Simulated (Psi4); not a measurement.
**NH (imidogen): UMP3/aug-cc-pVTZ**

What is the vertical electron affinity of NH (imidogen) at UMP3/aug-cc-pVTZ? 

The calculation is run with Psi4 1.11.

## 1. The molecule

The species is NH (2 atoms), meant as a triplet with charge 0. SMILES: `[NH]`. Geometry: the measured bond length.

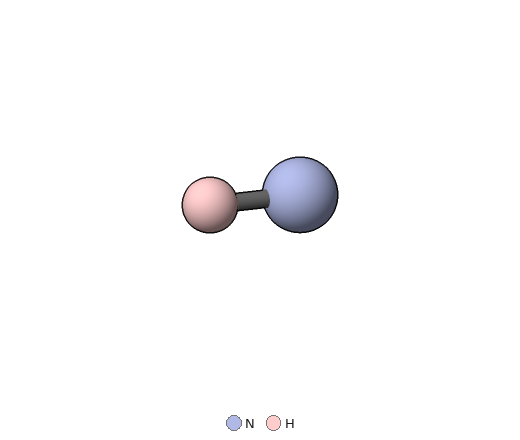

The structure, seen from a chosen angle (nitrogen light blue, hydrogen pink).

## 2. A single-point energy at UMP3/aug-cc-pVTZ

Contents of hn.in:

```
memory 1600 MB

molecule {
  0 3
  N
  H 1 1.03621
  units angstrom
  symmetry c1
}

set basis aug-cc-pVTZ
set reference uhf
set puream true
set e_convergence 1e-09
set d_convergence 1e-08
set scf_type pk
set num_frozen_docc 1
set maxiter 100
set mp_type conv

energy('mp3')
```

Started as:

```console
$ psi4 hn.in hn.out -n 1
```

hn.out:

```text
[...]
  Running in c1 symmetry.
[...]
  Nuclear repulsion =    3.574797072687971
[...]
  Multiplicity = 3
[...]
  Nalpha       = 5
  Nbeta        = 3
[...]
    Number of basis functions: 69
[...]
   @UHF iter   1:   -54.96278360163305   -9.01232e-01   2.39967e-03 DIIS/ADIIS
[...]
   @UHF iter  11:   -54.98255614352558   -1.49143e-11   7.24181e-09 DIIS
[...]
   @S^2 Observed:                2.016560720E+00
[...]
    Orbital Energies [Eh]
    ---------------------
    Alpha Occupied:
       1A    -15.640413     2A     -1.173833     3A     -0.586794
       4A     -0.546824     5A     -0.546824
    Alpha Virtual:
       6A      0.029415     7A      0.126017     8A      0.126017
       9A      0.126426    10A      0.161215    11A      0.238288
      12A      0.263028    13A      0.263028    14A      0.413774
      15A      0.449654    16A      0.449654    17A      0.504574
      18A      0.555986    19A      0.555986    20A      0.746588
      21A      0.746588    22A      0.766465    23A      0.797515
      24A      0.911462    25A      0.911462    26A      0.946308
[...]
  @UHF Final Energy:   -54.98255614352558
   => Energetics <=
    Nuclear Repulsion Energy =              3.5747970726879710
    One-Electron Energy =                 -81.6099409748226208
    Two-Electron Energy =                  23.0525877586090644
    Total Energy =                        -54.9825561435255850
  UHF NO Occupations:
  HONO-2 :    3  A 1.9938606
  HONO-1 :    4  A 1.0000000
  HONO-0 :    5  A 1.0000000
  LUNO+0 :    6  A 0.0061394
  LUNO+1 :    7  A 0.0021595
[...]
 Multipole Moments:
 ------------------------------------------------------------------------------------
     Multipole            Electronic (a.u.)      Nuclear  (a.u.)        Total (a.u.)
 ------------------------------------------------------------------------------------
 L = 1.  Multiply by 2.5417464519 to convert [e a0] to [Debye]
 Dipole X            :          0.0000000            0.0000000            0.0000000
 Dipole Y            :          0.0000000            0.0000000            0.0000000
 Dipole Z            :         -0.2629011            0.9063969            0.6434958
 Magnitude           :                                                    0.6434958
[...]
	SCS-MP2 Total Energy (a.u.)        :   -55.12128803825999
	SOS-MP2 Total Energy (a.u.)        :   -55.12090085280336
[...]
	SOS-PI-MP2 Total Energy (a.u.)     :   -55.13154275351704
[...]
	MP2 Total Energy (a.u.)            :   -55.12206240917325
[...]
	SCS-MP3 Total Energy (a.u.)        :   -55.12533429575395
[...]
	MP3 Total Energy (a.u.)            :   -55.13824743914910
[...]
```

Run time: 8.7 s. Hardware: 1 thread of Intel Xeon Platinum 8259CL at 2.50GHz (Skylake/Cascade Lake), shared host; peak memory 0.5 GiB.

## 3. The doublet anion

Contents of calc.dat:

```
memory 1600 MB

molecule {
  -1 2
  N      0.000000     0.000000     0.000000
  H      0.000000     0.000000     1.036210
  symmetry c1
}

set reference uhf
set puream true
set e_convergence 1e-09
set d_convergence 1e-08
set scf_type pk
set num_frozen_docc 1
set maxiter 100
set mp_type conv

energy("mp3/aug-cc-pVTZ")
```

Started as:

```console
$ psi4 -n 1 calc.dat calc.out
```

calc.out:

```text
[...]
  Running in c1 symmetry.
[...]
  Nuclear repulsion =    3.574797072687969
[...]
  Multiplicity = 2
[...]
  Nalpha       = 5
  Nbeta        = 4
[...]
    Number of basis functions: 69
[...]
   @UHF iter   1:   -54.80832057505782   -7.46769e-01   6.61422e-03 ADIIS/DIIS
[...]
   @UHF iter  15:   -54.92873880818986   -1.40474e-11   8.07062e-09 DIIS
[...]
   @S^2 Observed:                8.108412374E-01
[...]
    Orbital Energies [Eh]
    ---------------------
    Alpha Occupied:
       1A    -15.266404     2A     -0.770827     3A     -0.227031
       4A     -0.167599     5A     -0.099088
    Alpha Virtual:
       6A      0.167313     7A      0.300314     8A      0.308230
       9A      0.321918    10A      0.357138    11A      0.451421
      12A      0.467422    13A      0.478367    14A      0.646293
      15A      0.713499    16A      0.715258    17A      0.754755
      18A      0.798668    19A      0.816223    20A      1.029596
      21A      1.038693    22A      1.060296    23A      1.077484
      24A      1.177972    25A      1.178214    26A      1.207974
[...]
  @UHF Final Energy:   -54.92873880818986
   => Energetics <=
    Nuclear Repulsion Energy =              3.5747970726879688
    One-Electron Energy =                 -84.4342289436734319
    Two-Electron Energy =                  25.9306930627956049
    Total Energy =                        -54.9287388081898555
  UHF NO Occupations:
  HONO-2 :    3  A 1.9963521
  HONO-1 :    4  A 1.9745633
  HONO-0 :    5  A 1.0000000
  LUNO+0 :    6  A 0.0254367
  LUNO+1 :    7  A 0.0036479
[...]
 Multipole Moments:
 ------------------------------------------------------------------------------------
     Multipole            Electronic (a.u.)      Nuclear  (a.u.)        Total (a.u.)
 ------------------------------------------------------------------------------------
 L = 1.  Multiply by 2.5417464519 to convert [e a0] to [Debye]
 Dipole X            :          0.0000000            0.0000000            0.0000000
 Dipole Y            :         -0.0000000            0.0000000           -0.0000000
 Dipole Z            :         -0.4036487            0.9063969            0.5027482
 Magnitude           :                                                    0.5027482
[...]
	SCS-MP2 Total Energy (a.u.)        :   -55.13064714566615
	SOS-MP2 Total Energy (a.u.)        :   -55.13020512869969
[...]
	SOS-PI-MP2 Total Energy (a.u.)     :   -55.14570253796967
[...]
	MP2 Total Energy (a.u.)            :   -55.13153117959907
[...]
	SCS-MP3 Total Energy (a.u.)        :   -55.13298637482775
[...]
	MP3 Total Energy (a.u.)            :   -55.14088809624551
[...]
```

Run time: 9.6 s. Hardware: 1 thread of Intel Xeon Platinum 8259CL at 2.50GHz (Skylake/Cascade Lake), shared host; peak memory 0.48 GiB.

## 4. What came out

Level: UMP3/aug-cc-pVTZ, 1 core orbital frozen.

| quantity | value |
| --- | --- |
| triplet NH: total energy | -55.13825 Eh |
| triplet NH: HOMO energy (Hartree–Fock orbitals) (highest over α and β) | -13.83 eV |
| triplet NH: LUMO energy (Hartree–Fock orbitals) (lowest over α and β) | 0.80 eV |
| triplet NH: correlation energy (1 core orbital frozen) | -155.7 mEh |
| triplet NH: ⟨S²⟩ of the reference determinant | 2.017 |
| doublet anion: total energy | -55.14089 Eh |
| doublet anion: HOMO energy (Hartree–Fock orbitals) (highest over α and β) | -0.10 eV |
| doublet anion: LUMO energy (Hartree–Fock orbitals) (lowest over α and β) | 4.52 eV |
| doublet anion: correlation energy (1 core orbital frozen) | -212.1 mEh |
| doublet anion: ⟨S²⟩ of the reference determinant | 0.811 |
| vertical electron affinity (to the doublet anion) | 0.072 eV |

**Reading.** At fixed nuclei the extra electron is bound by 0.07 eV (1.7 kcal/mol).
